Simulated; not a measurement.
Run report: Pa, atomic calculation

Atomic protactinium (Pa) in the configuration [Rn] 5f2 6d1 7s2 (high spin). Computed at this level: scalar-relativistic Kohn-Sham, r2SCAN, spin-polarised, spherical densities, finite nucleus (the in-house radial solver).

## Key numbers

```tsv
quantity	value
outcome	converged
total energy	−27193.8328 hartree
kinetic energy	31802.0708 hartree
electron–nucleus energy	−68677.5441 hartree
Hartree energy	10144.6176 hartree
exchange–correlation energy	−462.977205 hartree
radius at density 0.001 e/bohr³	5.45 bohr
SCF iterations	11
hardware	1 thread of Arm Neoverse V2, 108 GiB of memory available, shared host
```

## Input file
```
Z 91
configuration [Rn] 5f2 6d1 7s2 7p0 6f0
relativity scalar-relativistic
functional r2scan,r2scan
spin polarised
nucleus finite rms 5.6995 fm
c 137.035999084
```

Energies in input and log are in hartree, lengths in bohr (the nuclear radius in fm).

Launched within a batch (the task file carries these settings):
```bash
python <driver script> task.json out
```

## Log
```
1s      1   1.0000       -4153.31007132
2s      1   1.0000        -774.67054160
2p      1   3.0000        -646.24762929
3s      1   1.0000        -195.37635692
3p      1   3.0000        -159.48873975
3d      1   5.0000        -127.66430504
4s      1   1.0000         -49.72392268
4p      1   3.0000         -37.95059111
4d      1   5.0000         -25.83132725
4f      1   7.0000         -12.94209312
5s      1   1.0000         -10.99269193
5p      1   3.0000          -7.39429314
5d      1   5.0000          -3.50991924
5f      1   2.0000          -0.09933066
6s      1   1.0000          -1.73950298
6p      1   3.0000          -0.87201160
6d      1   1.0000          -0.10051740
7s      1   1.0000          -0.16519201
7p      1   0.0000          -0.04182467
6f      1   0.0000           0.00026977
1s      2   1.0000       -4153.31021861
2s      2   1.0000        -774.67008060
2p      2   3.0000        -646.24724845
3s      2   1.0000        -195.36846948
3p      2   3.0000        -159.48056892
3d      2   5.0000        -127.65791864
4s      2   1.0000         -49.71954001
4p      2   3.0000         -37.94750908
4d      2   5.0000         -25.82763893
4f      2   7.0000         -12.93489947
5s      2   1.0000         -10.96753468
5p      2   3.0000          -7.35845925
5d      2   5.0000          -3.46198101
5f      2   0.0000          -0.03908768
6s      2   1.0000          -1.68762969
6p      2   3.0000          -0.82228127
6d      2   0.0000          -0.05849649
7s      2   1.0000          -0.14142299
7p      2   0.0000          -0.03035192
6f      2   0.0000           0.00027135
Etot -27193.832798882206
Ekin 31802.07083599273
Encl -68677.54407210977
Eh 10144.617642294357
Exc -462.977205059525
err 4.349774903267611e-06
it 11
```

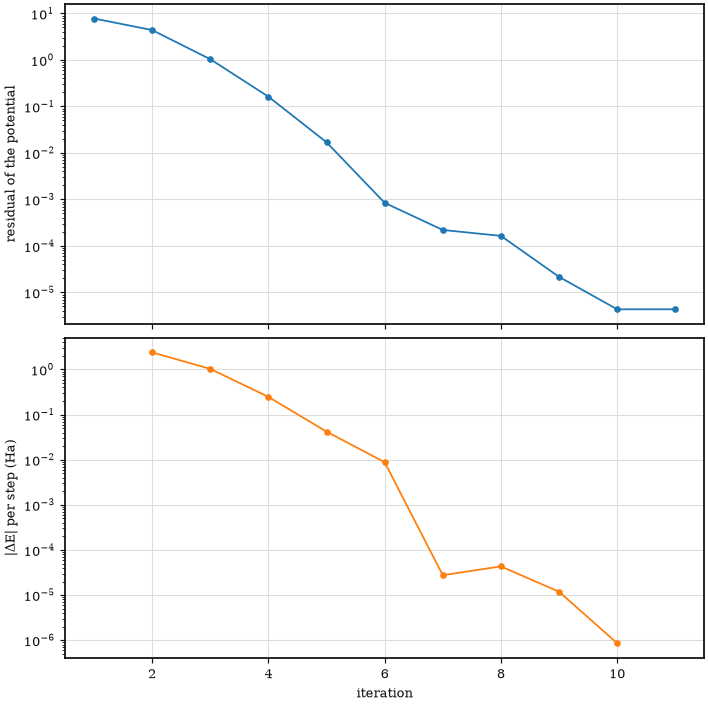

*Convergence: residual of the potential and change of the energy from step to step (the smallest changes aren't drawn) against the iteration.*

The residual falls almost steadily, with no more than small rises or pauses. It goes from 7.8 to 4.3×10⁻⁶ in 11 steps.

## Orbitals

| orbital | occupation | energy (eV) | ⟨r⟩ (bohr) | outer maximum (bohr) |
| --- | --- | --- | --- | --- |
| 1s down | 1 | −113017.3 | 0.01388 | 0.00829 |
| 1s up | 1 | −113017.3 | 0.01388 | 0.00829 |
| 2s up | 1 | −21079.9 | 0.05826 | 0.0491 |
| 2s down | 1 | −21079.8 | 0.05826 | 0.0491 |
| 2p up | 3 | −17585.3 | 0.05413 | 0.0418 |
| 2p down | 3 | −17585.3 | 0.05413 | 0.0418 |
| 3s up | 1 | −5316.5 | 0.1502 | 0.139 |
| 3s down | 1 | −5316.2 | 0.1502 | 0.139 |
| 3p up | 3 | −4339.9 | 0.1542 | 0.141 |
| 3p down | 3 | −4339.7 | 0.1542 | 0.141 |
| 3d up | 5 | −3473.9 | 0.1403 | 0.116 |
| 3d down | 5 | −3473.7 | 0.1403 | 0.116 |
| 4s up | 1 | −1353.1 | 0.3258 | 0.310 |
| 4s down | 1 | −1352.9 | 0.3259 | 0.310 |
| 4p up | 3 | −1032.7 | 0.3502 | 0.330 |
| 4p down | 3 | −1032.6 | 0.3502 | 0.330 |
| 4d up | 5 | −702.906 | 0.3640 | 0.334 |
| 4d down | 5 | −702.806 | 0.3641 | 0.334 |
| 4f up | 7 | −352.172 | 0.3624 | 0.291 |
| 4f down | 7 | −351.977 | 0.3623 | 0.291 |
| 5s up | 1 | −299.126 | 0.6844 | 0.648 |
| 5s down | 1 | −298.442 | 0.6836 | 0.647 |
| 5p up | 3 | −201.209 | 0.7694 | 0.718 |
| 5p down | 3 | −200.234 | 0.7681 | 0.718 |
| 5d up | 5 | −95.510 | 0.9079 | 0.815 |
| 5d down | 5 | −94.205 | 0.9061 | 0.814 |
| 6s up | 1 | −47.334 | 1.517 | 1.39 |
| 6s down | 1 | −45.923 | 1.521 | 1.39 |
| 6p up | 3 | −23.729 | 1.865 | 1.65 |
| 6p down | 3 | −22.375 | 1.867 | 1.65 |
| 7s up | 1 | −4.495 | 4.073 | 3.54 |
| 7s down | 1 | −3.848 | 4.362 | 3.73 |
| 6d up | 1 | −2.735 | 3.230 | 2.44 |
| 5f up | 2 | −2.703 | 1.605 | 1.11 |
| 6d down | 0 | −1.592 | 3.510 | 2.47 |
| 7p up | 0 | −1.138 | 5.852 | 4.87 |
| 5f down | 0 | −1.064 | 1.637 | 1.11 |
| 7p down | 0 | −0.826 | 5.753 | 5.10 |

## Slater integrals of the outer shells (hartree)

```csv
integral,value
"F0(5f,5f)",0.5784
"F2(5f,5f)",0.2774
"F4(5f,5f)",0.1776
"F6(5f,5f)",0.1291
"F0(5f,6d)",0.3495
"F2(5f,6d)",0.1201
"F4(5f,6d)",0.0662
"G1(5f,6d)",0.0885
```

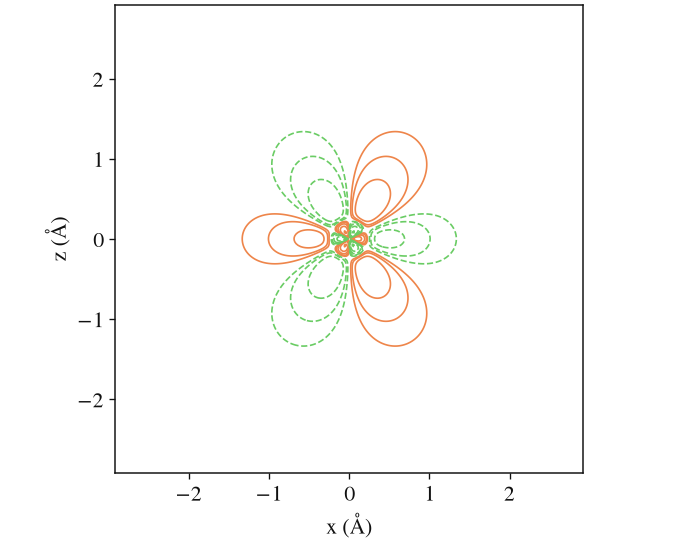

*One occupied orbital of up spin is shown. In the xz plane through the nucleus, contours of ψ are drawn, solid for positive and dashed for negative values, each about twice the one before. (1 bohr = 0.529 Å.) The radial function comes from the spherical calculation and is multiplied by a real spherical harmonic; the overall sign is chosen so that the largest lobe of P(r) is positive; at the scalar-relativistic level it is the large component.*

It is 5f(xz²) of up spin. It has the nodal plane yz and two cones about z and 1 radial node, at r = 0.450 bohr. The outermost maximum of P² lies at 1.11 bohr, ⟨r⟩ = 1.60 bohr, 90 % of the charge lies within 2.67 bohr, and the eigenvalue is −2.70 eV, with 2 electrons in the shell for this spin.

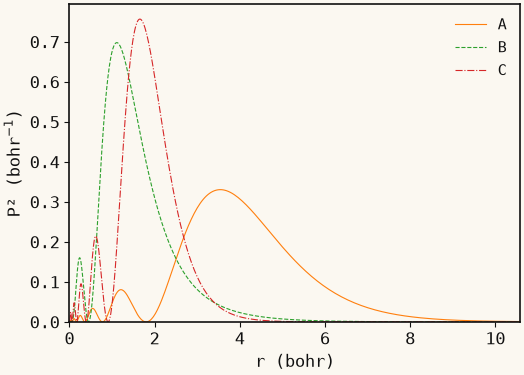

*The radial probability densities P² of 6p up, 5f up and 7s up.*

A is 7s up; B is 5f up; C is 6p up. 5f up: outer maximum at 1.11 bohr, ⟨r⟩ = 1.60 bohr, 1 node, eigenvalue −2.70 eV; 6p up: outer maximum at 1.65 bohr, ⟨r⟩ = 1.86 bohr, 4 nodes, eigenvalue −23.7 eV; 7s up: outer maximum at 3.54 bohr, ⟨r⟩ = 4.07 bohr, 6 nodes, eigenvalue −4.50 eV. The innermost lobes are too small to be seen at this scale.

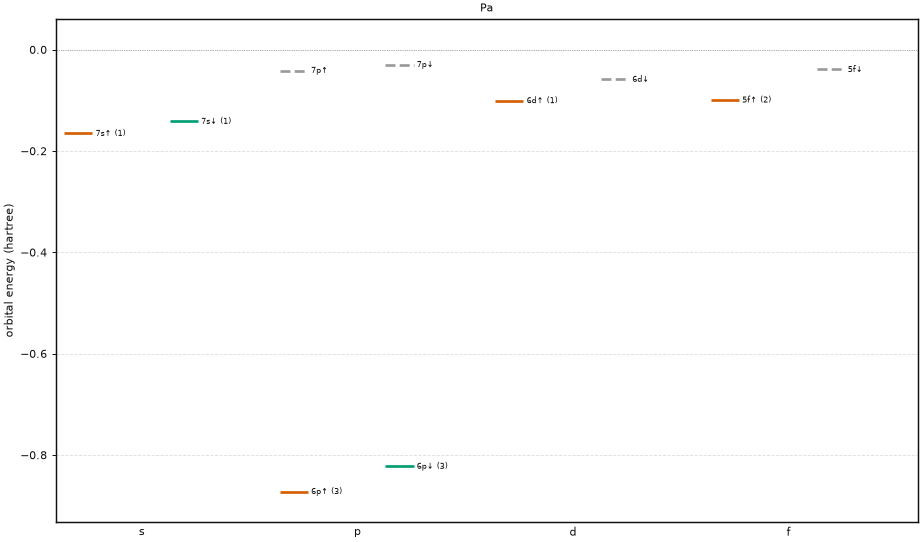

*The outer levels are drawn by angular momentum (occupations in brackets, up spins at the left of each column and down spins at the right, empty levels dashed).*

The highest occupied level is 5f up at −0.0993 hartree. From the top down the occupied levels run 5f up (−0.0993 hartree), 6d up (−0.101 hartree), 7s down (−0.141 hartree), 7s up (−0.165 hartree), 6p down (−0.822 hartree), 6p up (−0.872 hartree). The lowest empty level drawn is 6d down at −0.0585 hartree. The largest exchange splitting (down less up) among the shells drawn in both spins is that of 5f, 0.0602 hartree.

The run behind this took 0.29 s (wall time) on one thread of Arm Neoverse V2. The machine was shared with other jobs.
